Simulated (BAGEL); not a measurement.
# CH3AlF2 (SMILES [CH3][Al]([F])[F]): B3LYP/6-31G(d) (density fitting with qzvpp-jkfit, spherical functions)

What is the energy change on altering one bond length of CH3AlF2 at B3LYP/6-31G* (density fitting with qzvpp-jkfit, spherical functions)? 

The calculation is run with BAGEL 1.2.2.

1 further run of the same task is left out (set aside as unsound or not needed).

### Step 1. The system as given

CH3AlF2: 7 atoms, total charge 0, spin state singlet. SMILES: `[CH3][Al]([F])[F]`. The coordinates come from a PBE0-D4/def2-TZVP relaxation.

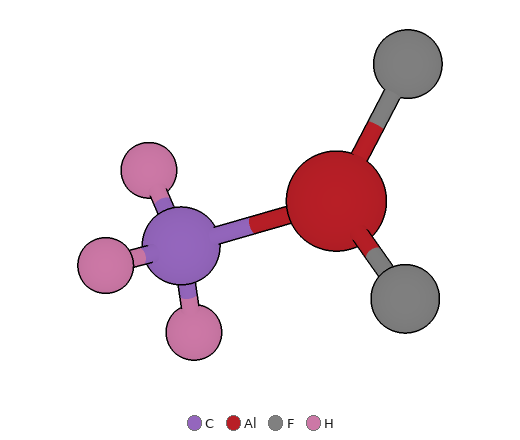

The structure, seen from a chosen angle (carbon purple, aluminium red, fluorine grey, hydrogen pink).

### Step 2. A single-point energy at B3LYP/6-31G(d) (density fitting with qzvpp-jkfit, spherical functions)

dft.json

```json
{ "bagel": [

{
  "title": "molecule",
  "basis": "6-31gs.json",
  "df_basis": "qzvpp-jkfit",
  "angstrom": true,
  "geometry": [
    { "atom": "C", "xyz": [      -0.253600,       0.825900,      -0.238700 ] },
    { "atom": "Al", "xyz": [       0.293100,      -0.956200,       0.245500 ] },
    { "atom": "F", "xyz": [       1.513200,      -1.219500,       1.315500 ] },
    { "atom": "F", "xyz": [      -0.423400,      -2.297600,      -0.378600 ] },
    { "atom": "H", "xyz": [      -1.075800,       0.816000,      -0.956100 ] },
    { "atom": "H", "xyz": [      -0.573400,       1.384500,       0.645100 ] },
    { "atom": "H", "xyz": [       0.581100,       1.378900,      -0.678200 ] }
  ]
},

{ "title": "ks", "xc_func": "b3lyp", "charge": 0 },

{ "title": "print", "file": "orbitals.molden", "orbitals": true }

]}
```

The basis set 6-31G* is read from a file made from the Basis Set Exchange's data (not shown).

Started as:

```console
BAGEL_NUM_THREADS=1 BAGEL dft.json > dft.out
```

The program printed:

```text
* using 1 threads per process

  ===============================================================
  ===============================================================

  *** Geometry ***

  { "atom" : "C", "xyz" : [     -0.479235,      1.560725,     -0.451078 ] },
  { "atom" : "Al", "xyz" : [      0.553879,     -1.806956,      0.463928 ] },
  { "atom" : "F", "xyz" : [      2.859534,     -2.304521,      2.485935 ] },
  { "atom" : "F", "xyz" : [     -0.800110,     -4.341835,     -0.715450 ] },
  { "atom" : "H", "xyz" : [     -2.032967,      1.542017,     -1.806767 ] },
  { "atom" : "H", "xyz" : [     -1.083569,      2.616326,      1.219062 ] },
  { "atom" : "H", "xyz" : [      1.098120,      2.605743,     -1.281612 ] },

  Number of auxiliary basis functions:      411

  Since a DF basis is specified, we compute 2- and 3-index integrals:
    o Being stored without compression. Storage requirement is 0.014 GB

  Number of basis functions:       66
  Number of electrons      :       40

    * METHOD: MOLECULE                             0.25

  *** Kohn-Sham DFT ***

    * Removing 11575 points whose weight is below 1.00e-10
    * Grid points: 92767

  === Nuclear Repulsion ===
   156.1292904402

       - DIIS with orbital gradients will be used.

  === KS iteration (b3lyp / 6-31gs.json) ===
      0       -450.91438754          0.13338295           0.36
      1       -387.49499616          0.16708302           0.34
      2       -401.51620878          0.16936205           0.34
      3       -468.70235249          0.12906966           0.34
      4       -480.42511384          0.07203488           0.34
      5       -479.78863717          0.08696586           0.34
      6       -480.04739227          0.08245006           0.34
      7       -455.86022378          0.19752083           0.34
      8       -482.13487465          0.01124603           0.34
      9       -482.17419354          0.00464611           0.33
     10       -482.17994154          0.00225732           0.34
     11       -482.18141345          0.00060578           0.34
     12       -482.18151737          0.00015008           0.34
     13       -482.18152445          0.00003027           0.34
     14       -482.18152470          0.00000711           0.35
     15       -482.18152472          0.00000120           0.34
     16       -482.18152472          0.00000112           0.34
     17       -482.18152472          0.00000016           0.34
     18       -482.18152472          0.00000004           0.34
     19       -482.18152472          0.00000002           0.34
     20       -482.18152472          0.00000000           0.33
    * SCF iteration converged.

    * Permanent dipole moment:
           (    0.236009,    -0.775501,     0.209208) a.u.

    * METHOD: KS                                   7.69

    * METHOD: PRINT                                0.02

  ===============================================================
```

It took 8.1 s on 1 thread of Arm Neoverse N1, shared host; peak memory 0.31 GiB.

### Step 3. The distorted shape, same level

dft.json

```json
{ "bagel": [

{
  "title": "molecule",
  "basis": "6-31gs.json",
  "df_basis": "qzvpp-jkfit",
  "angstrom": true,
  "geometry": [
    { "atom": "C", "xyz": [       0.002233,       0.379033,      -0.945720 ] },
    { "atom": "Al", "xyz": [       0.548933,      -1.403067,      -0.461520 ] },
    { "atom": "F", "xyz": [       1.769033,      -1.666367,       0.608480 ] },
    { "atom": "F", "xyz": [      -0.167567,      -2.744467,      -1.085620 ] },
    { "atom": "H", "xyz": [      -0.819967,       0.369133,      -1.663120 ] },
    { "atom": "H", "xyz": [      -0.573400,       1.384500,       0.645100 ] },
    { "atom": "H", "xyz": [       0.836933,       0.932033,      -1.385220 ] }
  ]
},

{ "title": "ks", "xc_func": "b3lyp" },

{ "title": "print", "file": "orbitals.molden", "orbitals": true }

]}
```

The basis set 6-31G* is read from a file made from the Basis Set Exchange's data (not shown).

Started as:

```console
BAGEL_NUM_THREADS=1 BAGEL dft.json > dft.out
```

The program printed:

```text
* using 1 threads per process

  ===============================================================
  ===============================================================

  *** Geometry ***

  { "atom" : "C", "xyz" : [      0.004220,      0.716269,     -1.787152 ] },
  { "atom" : "Al", "xyz" : [      1.037333,     -2.651412,     -0.872146 ] },
  { "atom" : "F", "xyz" : [      3.342988,     -3.148977,      1.149861 ] },
  { "atom" : "F", "xyz" : [     -0.316656,     -5.186291,     -2.051524 ] },
  { "atom" : "H", "xyz" : [     -1.549513,      0.697560,     -3.142841 ] },
  { "atom" : "H", "xyz" : [     -1.083569,      2.616326,      1.219062 ] },
  { "atom" : "H", "xyz" : [      1.581574,      1.761287,     -2.617686 ] },

  Number of auxiliary basis functions:      411

  Since a DF basis is specified, we compute 2- and 3-index integrals:
    o Being stored without compression. Storage requirement is 0.014 GB

  Number of basis functions:       66
  Number of electrons      :       40

    * METHOD: MOLECULE                             0.25

  *** Kohn-Sham DFT ***

    * Removing 10766 points whose weight is below 1.00e-10
    * Grid points: 93576

  === Nuclear Repulsion ===
   153.7378300428

       - DIIS with orbital gradients will be used.

  === KS iteration (b3lyp / 6-31gs.json) ===
      0       -451.53687944          0.13138017           0.35
      1       -390.60353647          0.17336816           0.33
      2       -443.14898065          0.15734438           0.33
      3       -470.21987305          0.10310905           0.33
      4       -481.39616108          0.04460878           0.34
      5       -481.38238969          0.04101249           0.33
      6       -482.02140653          0.00869033           0.33
      7       -482.05404303          0.00291541           0.33
      8       -482.05723407          0.00050033           0.33
      9       -482.05732427          0.00019247           0.33
     10       -482.05733333          0.00008400           0.33
     11       -482.05733552          0.00001222           0.33
     12       -482.05733557          0.00000102           0.33
     13       -482.05733557          0.00000054           0.33
     14       -482.05733557          0.00000006           0.33
     15       -482.05733557          0.00000003           0.33
     16       -482.05733557          0.00000001           0.33
     17       -482.05733557          0.00000000           0.33
    * SCF iteration converged.

    * Permanent dipole moment:
           (    0.145979,    -0.609364,     0.486861) a.u.

    * METHOD: KS                                   6.56

    * METHOD: PRINT                                0.02

  ===============================================================
```

It took 7.2 s on 1 thread of Arm Neoverse N1, shared host; peak memory 0.32 GiB.

### Step 4. Summary of results

Level: B3LYP/6-31G* (density fitting with qzvpp-jkfit, spherical functions).

| quantity | value |
| --- | --- |
| first shape: total energy | -482.18152 Eh |
| first shape: dipole moment | 2.13 D |
| first shape: HOMO energy | -8.80 eV |
| first shape: LUMO energy | -0.50 eV |
| first shape: HOMO–LUMO gap | 8.30 eV |
| distorted shape: total energy | -482.05734 Eh |
| distorted shape: dipole moment | 2.02 D |
| distorted shape: HOMO energy | -8.16 eV |
| distorted shape: LUMO energy | -2.58 eV |
| distorted shape: HOMO–LUMO gap | 5.58 eV |
| energy change with the C1–H6 bond stretched from 1.093 to 1.968 Å | 3.379 eV |

In words: With the C1–H6 bond stretched from 1.093 to 1.968 Å the energy rises by 3.38 eV (326 kJ/mol). The first shape isn't relaxed at this level, so the change isn't measured from a minimum.
